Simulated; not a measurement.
A series of calculations on BSi₂H₆Cl

## 1. Relaxation

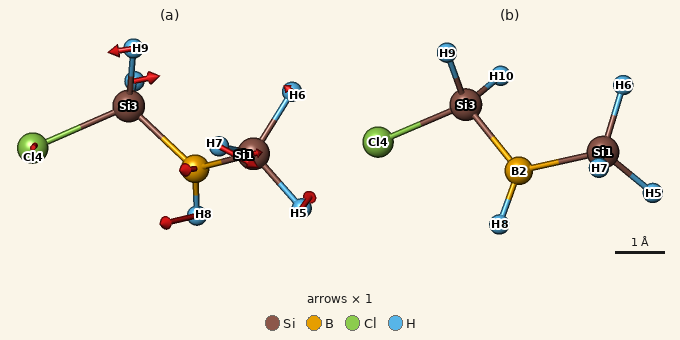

The structure of BSi₂H₆Cl before (left) and after (right) a relaxation, at one scale. The red arrows give the displacements, at their true length.

A ball-and-stick model, seen at a tilt.

The run was meant to prepare an end point of a later path (torsion) calculation, from a guessed geometry; whether the relaxed structure still is that end point isn't judged here.

Method: RKS B3LYP/STO-3G. (no spin polarisation; force threshold 0.015 eV/Å; at most 40 steps)

### Summarise the run.

H8 moves most after the best rigid fit: 1.42 Å. By element the largest moves are H 1.42 Å, Cl 1.10 Å, B 0.60 Å, Si 0.20 Å. Near-neighbour distances that change, for instance: Si1–B2 1.873 → 1.967 Å, Si1–H6 1.516 → 1.445 Å, Si3–H10 1.509 → 1.450 Å, B2–Si3 1.910 → 1.968 Å. Among the angles between lasting bonds that change: Si1–B2–Si3 119.3° → 123.7°, Si1–B2–H8 121.7° → 117.7°, Cl4–Si3–H9 108.4° → 106.0°. Among other motions, groups turn about B2–Si3 by about 60°, Si1–B2 by about 60°. After 27 accepted moves (28 points after the start) the energy has fallen by 9.96 kcal/mol. Largest force component: 2.9 eV/Å at the start, 0.014 eV/Å at the end. The line search rejected the trial step at point 18 of the run, counted from 0. The forces were under the threshold at step 13 (counted from 0), but the run went on from there. The run took 61 s on 1 thread of Arm Neoverse V1 (shared host), peak memory 0.12 GiB.

Limits of the set-up: STO-3G is a minimal basis, so the numbers are rough.

## 2. Relaxation

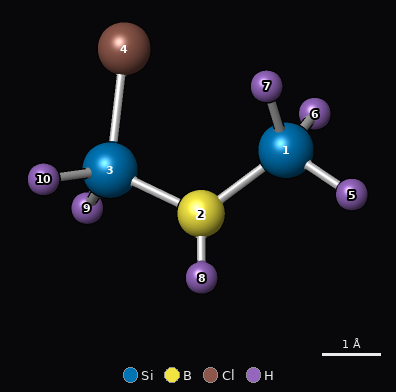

BSi₂H₆Cl, before the relaxation. Style: ball-and-stick. Shown at a tilt.

The run was meant to prepare an end point of a later path (torsion) calculation, from a guessed geometry; whether the relaxed structure still is that end point isn't judged here.

Computed with RKS B3LYP/STO-3G.

Input
```yaml
crystal:
  periodic: [false, false, false]
  atoms:
    - { symbol: Si, position_ang: [-1.4245, 0.4966, -0.709] }
    - { symbol: B, position_ang: [-0.263, -0.7598, 0.0521] }
    - { symbol: Si, position_ang: [1.4146, -0.1755, 0.7531] }
    - { symbol: Cl, position_ang: [1.64744, 1.96648, 0.54677] }
    - { symbol: H, position_ang: [-2.6844, -0.1491, -1.2098] }
    - { symbol: H, position_ang: [-1.8321, 1.555, 0.2965] }
    - { symbol: H, position_ang: [-0.7854, 1.2129, -1.8472] }
    - { symbol: H, position_ang: [-0.5167, -1.8826, 0.0763] }
    - { symbol: H, position_ang: [1.57521, -0.52747, 2.18651] }
    - { symbol: H, position_ang: [2.55402, -0.83358, 0.01486] }
basis:
  gaussian: { orbitals: STO-3G }
hamiltonian:
  xc: b3lyp
relax:
  f_tol: 0.015
  max_steps: 40
```

Command:
```bash
dft run input.yaml --threads 1 --pin off --max-ram 2048MiB --backend cpu --events-out ev --progress --plain --runs-dir out
```

Where does the relaxation end?

Cl4 moves most after the best rigid fit: 0.25 Å. Largest moves by element: Cl 0.25 Å, H 0.16 Å, Si 0.14 Å, B 0.06 Å. Among the contacts that change: Si1–B2 1.873 → 1.964 Å, Si1–H6 1.516 → 1.447 Å, B2–Si3 1.910 → 1.969 Å, Si3–H10 1.509 → 1.451 Å. Among the angles between lasting bonds that change: Si1–B2–Si3 119.3° → 125.4°, Si3–B2–H8 119.0° → 114.5°, Cl4–Si3–H9 108.4° → 105.9°. After 5 geometry steps the energy has fallen by 0.374 eV. The largest force component goes from 2.8 to 0.0065 eV/Å.

Final geometry:

```xyz
10

Si   -1.5484    0.5241   -0.7663
B    -0.2464   -0.7056    0.0406
Si    1.5038   -0.1900    0.7804
Cl    1.8631    1.8963    0.6556
H    -2.7375   -0.1447   -1.2403
H    -1.9420    1.5175    0.2095
H    -0.9373    1.2143   -1.8815
H    -0.4859   -1.8544    0.1090
H     1.6200   -0.5298    2.1856
H     2.5959   -0.8248    0.0675
```

The end point in the same view:

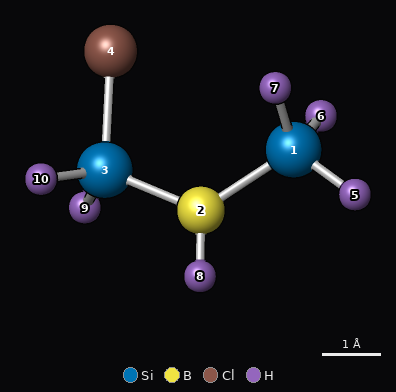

Limits of the set-up: STO-3G is a minimal basis, so the numbers are rough.

## 3. Path

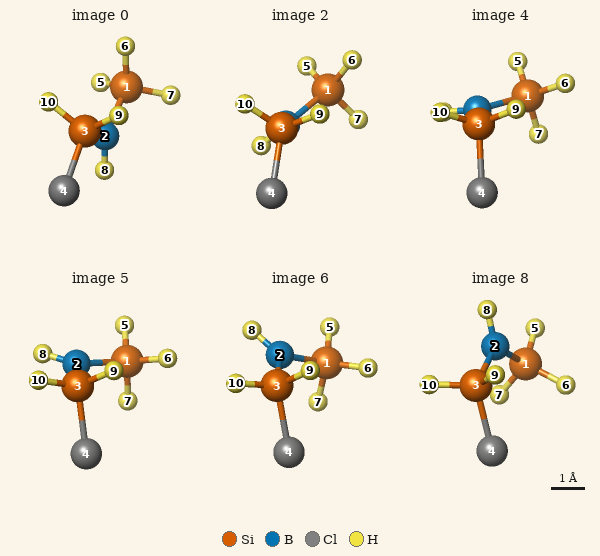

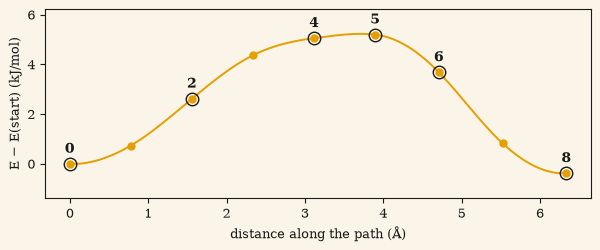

NEB run on BSi2H6Cl. Images are numbered from 0 (start) to 8 (end). Style: ball-and-stick. Shown from a free direction.

Computed with an electronic-structure code, RKS B3LYP/STO-3G.

Input
```yaml
crystal:
  periodic: [false, false, false]
  atoms:
    - { symbol: Si, position_ang: [-1.593981, 0.54123, -0.617017] }
    - { symbol: B, position_ang: [0.009121, -0.584361, -0.441862] }
    - { symbol: Si, position_ang: [1.480935, -0.199494, 0.805921] }
    - { symbol: Cl, position_ang: [3.045253, -1.627981, 0.728031] }
    - { symbol: H, position_ang: [-2.773176, -0.255657, -0.352018] }
    - { symbol: H, position_ang: [-1.604801, 1.677104, 0.275662] }
    - { symbol: H, position_ang: [-1.684665, 1.032115, -1.976048] }
    - { symbol: H, position_ang: [0.084787, -1.536323, -1.12471] }
    - { symbol: H, position_ang: [2.096737, 1.082996, 0.522737] }
    - { symbol: H, position_ang: [1.02299, -0.180729, 2.182105] }
basis:
  gaussian: { orbitals: STO-3G }
hamiltonian:
  xc: b3lyp
neb:
  order_check: false
  images: 7
  f_tol: 0.05
  max_iterations: 60
  initial_path: idpp
  final_atoms:
    - { symbol: Si, position_ang: [-1.45063195, 0.5462561, -0.8174364] }
    - { symbol: B, position_ang: [-0.39787887, -0.63251979, 0.34900205] }
    - { symbol: Si, position_ang: [1.52148583, -0.43332975, 0.73973303] }
    - { symbol: Cl, position_ang: [2.38216116, 1.25053227, -0.22013677] }
    - { symbol: H, position_ang: [-2.83227048, 0.14089004, -0.93016756] }
    - { symbol: H, position_ang: [-1.4122481, 1.89667104, -0.29905171] }
    - { symbol: H, position_ang: [-0.86980486, 0.56219466, -2.14251863] }
    - { symbol: H, position_ang: [-0.9115503, -1.54727174, 0.8792889] }
    - { symbol: H, position_ang: [1.77054111, -0.25296639, 2.15714612] }
    - { symbol: H, position_ang: [2.28339646, -1.58155645, 0.28694196] }
```

Launched with:
```bash
dft run input.yaml --threads 1 --pin off --max-ram 2048MiB --backend cpu --events-out ev --progress --plain --runs-dir out
```

Read off the barrier and say what moves.

Forward barrier 5.20 kJ/mol, backward barrier 5.58 kJ/mol, with image 5 at the top; the reaction energy is −0.38 kJ/mol. The motion is a rotation about the B2–Si3 bond by about 180°, with a turn of about 60° about Si1–B2. No bond forms or breaks between the ends. Bond angles that change up to the highest image, for instance: B2–Si3–Cl4 113.4° → 104.5°, B2–Si3–H10 111.6° → 116.3°. The band converged in 7 iterations. The largest component of the band force went from 1.9 to 0.035 eV/Å. The climbing image converged on the top of the path. Its vibrational analysis gives one imaginary mode (44i cm⁻¹), as a transition state must have.

Limits of the set-up: STO-3G is a minimal basis, so the numbers are rough.
